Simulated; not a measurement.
Al31SiAs32: several calculations on one system

**1. Relaxation**

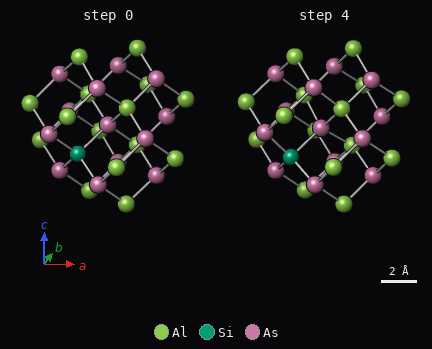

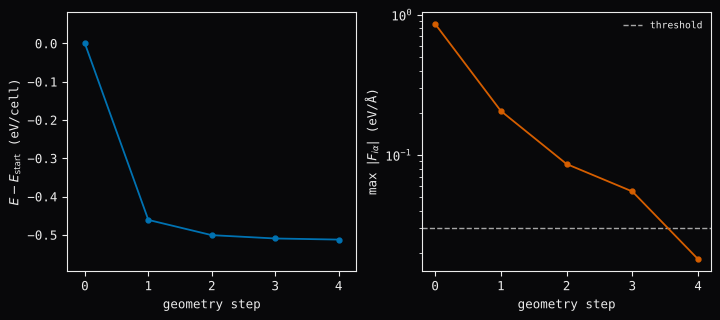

First and last geometry of a relaxation of a defect cell of composition Al31SiAs32 (cell charge −1), with the history of the run. The picture is a ball-and-stick view of the atoms within 5.0 Å of the atom that moves most (axes of the cell of the calculation (origin shifted)), seen slightly off an axis.

All numbers below come from DFT, PBEsol, PAW, plane waves. Set-up: plane-wave cutoff 420 eV; k-point mesh 1 × 1 × 1; mesh shifted by (0.25, 0.25, 0.25); no spin polarisation; atoms relaxed in a fixed cell; force threshold 0.03 eV/Å; at most 80 steps.

Question: What do the curves and the structures tell?

Answer: It converged. The energy falls by 0.512 eV per cell of the calculation in 4 geometry steps. Largest force component: 0.86 eV/Å at the start, 0.018 eV/Å at the end. The largest moves, 0.26 Å, are those of Si and As atoms. Largest moves by element: As 0.26 Å, Si 0.26 Å, Al 0.10 Å. The lattice vectors keep their values. Near-neighbour distances that change, for instance: Al–As 2.420 → 2.495 Å, Al–As 2.495 → 2.430 Å, Al–As 2.510 → 2.448 Å, Al–As 2.399 → 2.449 Å. Among the angles between lasting bonds that change: As–Si–As 108.9° → 101.1°, As–Si–As 109.8° → 116.4°, As–Si–As 107.4° → 101.0°.

```
step  E − E(0), meV/atom  largest force component, eV/Å
   0                0.00                         0.8607
   1               -7.20                         0.2062
   2               -7.82                         0.0863
   3               -7.96                         0.0550
   4               -8.00                         0.0181
```

Limits of the set-up: the cell is charged, on a uniform background, and energies carry no finite-size correction.

**2. Relaxation**

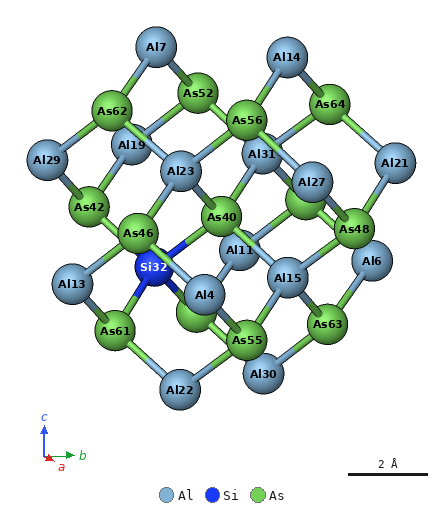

Starting structure of a defect cell of composition Al$_{31}$SiAs$_{32}$. A ball-and-stick model of the atoms within 5.0 Å of the atom that moves most (axes of the cell of the calculation), seen slightly off an axis.

Theory: DFT, PBEsol, PAW, plane waves.

Set-up: plane-wave cutoff 420 eV; k-point mesh 1 × 1 × 1; mesh shifted by (0.25, 0.25, 0.25); collinear spin; atoms relaxed in a fixed cell; force threshold 0.03 eV/Å; at most 80 steps.

```
CELL_PARAMETERS angstrom
11.34820 0.00000 0.00000
0.00000 11.34820 0.00000
0.00000 0.00000 11.34820
ATOMIC_POSITIONS crystal
Al 0.00156 0.99983 0.00189
Al 0.00012 0.99914 0.49978
Al 0.00012 0.50070 0.99987
Al 0.00024 0.50013 0.49919
Al 0.49936 0.99907 0.00139
Al 0.50144 0.00158 0.49952
Al 0.50514 0.50057 0.00089
Al 0.24951 0.25049 0.99770
Al 0.24874 0.24790 0.50176
Al 0.25100 0.74981 0.00097
Al 0.24969 0.75227 0.49896
Al 0.75054 0.24970 0.99970
Al 0.75052 0.25080 0.49905
Al 0.75111 0.74853 0.00130
Al 0.74950 0.75006 0.49961
Al 0.24931 0.99860 0.24700
Al 0.25038 0.99996 0.74978
Al 0.25205 0.49559 0.24809
Al 0.25030 0.50169 0.74712
Al 0.75133 0.99958 0.25053
Al 0.75110 0.99878 0.75349
Al 0.74701 0.50096 0.25104
Al 0.75095 0.50220 0.74906
Al 0.00247 0.24988 0.25247
Al 0.00385 0.25012 0.75093
Al 0.00127 0.74870 0.25055
Al 0.00050 0.75006 0.74860
Al 0.50026 0.25141 0.24862
Al 0.49819 0.25003 0.74986
Al 0.50367 0.74942 0.25015
Al 0.49918 0.74798 0.75076
Si 0.49754 0.49796 0.49955
As 0.12305 0.12816 0.12797
As 0.12304 0.12850 0.62681
As 0.12553 0.62523 0.12600
As 0.12385 0.62708 0.62487
As 0.62797 0.12513 0.12634
As 0.62580 0.12576 0.62455
As 0.62539 0.62601 0.12472
As 0.62588 0.62433 0.62691
As 0.37207 0.37442 0.12549
As 0.37641 0.37427 0.62467
As 0.37863 0.87315 0.12685
As 0.37394 0.87677 0.62640
As 0.87276 0.37485 0.12303
As 0.87306 0.37508 0.62662
As 0.87597 0.87394 0.12184
As 0.87407 0.87585 0.62327
As 0.37519 0.12475 0.37147
As 0.37188 0.12778 0.87515
As 0.37739 0.62257 0.37784
As 0.37647 0.62644 0.87649
As 0.87488 0.12272 0.37771
As 0.87289 0.12733 0.87451
As 0.87482 0.62643 0.37608
As 0.87530 0.62630 0.87740
As 0.12443 0.37418 0.37466
As 0.12489 0.37379 0.87414
As 0.12600 0.87506 0.37347
As 0.12651 0.87610 0.87542
As 0.62882 0.37714 0.37442
As 0.62505 0.37092 0.87483
As 0.62503 0.87013 0.37414
As 0.62404 0.87561 0.87475
```

Where does the relaxation end?

Answer. The atom that moves furthest is As40 (0.13 Å along [−2 −2 −3]). By element the largest moves are As 0.13 Å, Al 0.06 Å, Si 0.05 Å. The cell doesn't change. Some distances before and after: Si32–As40 2.503 → 2.426 Å, Al23–As40 2.420 → 2.494 Å, Al22–As61 2.395 → 2.463 Å, Al23–As62 2.510 → 2.443 Å. Bond angles that change, for instance: As46–Al23–As62 107.3° → 111.0°, As51–Si32–As61 109.8° → 112.0°, Al15–As40–Si32 108.9° → 111.1°. Over 3 geometry steps the energy falls by 0.417 eV per cell of the calculation. The largest force component goes from 0.78 to 0.028 eV/Å. Cost: 8.5 s on 1 × NVIDIA GB300 Max-Q with 8 threads of Arm Neoverse-V2, peak memory 2.2 GiB.

The end point in the same view:

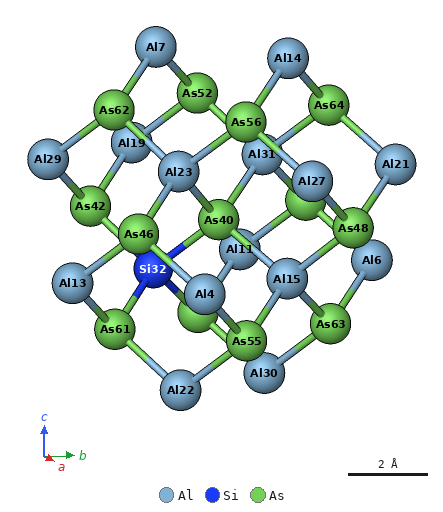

**3. Defect**

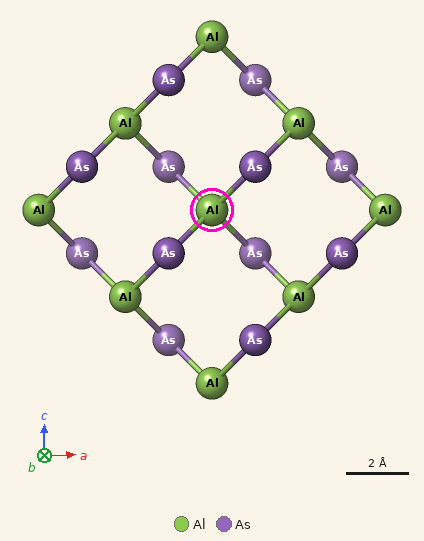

Perfect AlAs. Style: ball-and-stick. Shown: the atoms within 6.0 Å of one point, in a slice 5.0 Å thick across the line of sight, along the b axis.

Level of theory: DFT, PBEsol, PAW, plane waves. Set-up: plane-wave cutoff 420 eV; k-point mesh 1 × 1 × 1; mesh shifted by (0.25, 0.25, 0.25); no spin polarisation. Fermi-Dirac smearing of 0.01 eV. A uniform background neutralises the charged cell. The axes drawn are those of the host's conventional cell.

An aluminium atom is replaced by silicon at the ringed place, in charge state −1. The supercell has 64 sites, and the atoms are relaxed at the host's cell.

### How do the neighbours respond?

In the host the Al atom has 4 As at 2.46 Å; the Si atom ends with 4 As at 2.44 to 2.50 Å. Of the host's atoms, an arsenic atom moves furthest from its site, by 0.26 Å. The Si atom itself moves 0.30 Å from where it was put.

The relaxed defect, seen from the same direction:

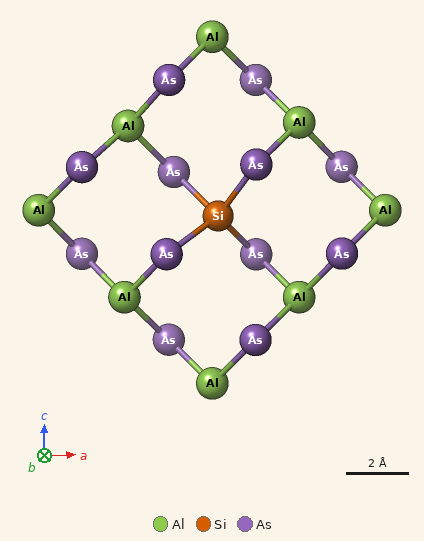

Limits of the set-up: the cell is charged, on a uniform background, and energies carry no finite-size correction.

**4. Defect**

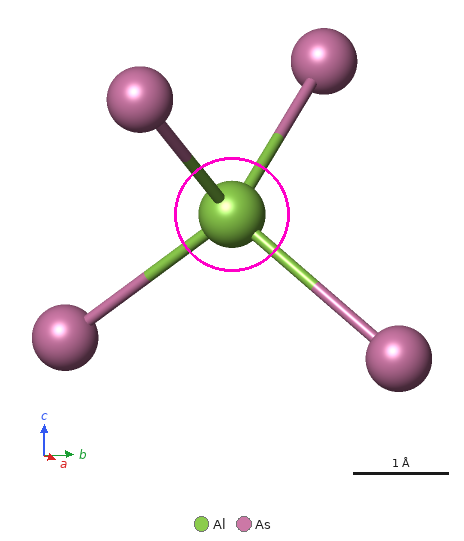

Perfect AlAs. Style: ball-and-stick. Shown: the atoms within 3.3 Å of one point, slightly off an axis.

Method: DFT, PBEsol, PAW, plane waves. Settings: plane-wave cutoff 420 eV; k-point mesh 1 × 1 × 1; mesh shifted by (0.25, 0.25, 0.25); collinear spin. Fermi-Dirac smearing of 0.01 eV. The axes drawn are those of the host's conventional cell.

An aluminium atom is replaced by silicon at the ringed place, in charge state 0. The supercell has 64 sites, and the atoms are relaxed at the host's cell.

Predict the relaxed surroundings of the defect.

In the host the Al atom has 4 As at 2.46 Å; the Si atom ends with 4 As at 2.41 to 2.43 Å. Of the host's atoms, an arsenic atom moves furthest from its site, by 0.12 Å. The Si atom itself moves 0.09 Å from where it was put. The cell's net moment is 1.00 μB.

The relaxed defect, seen from the same direction:

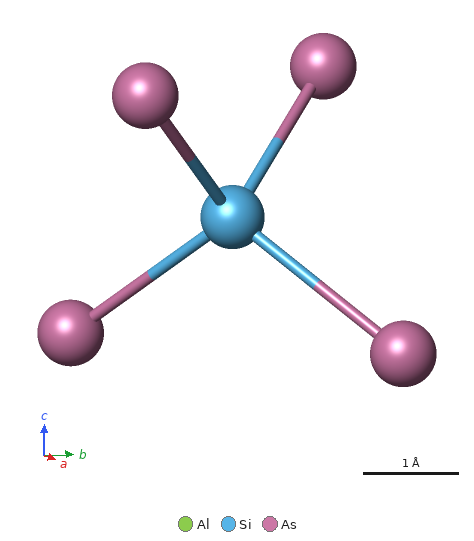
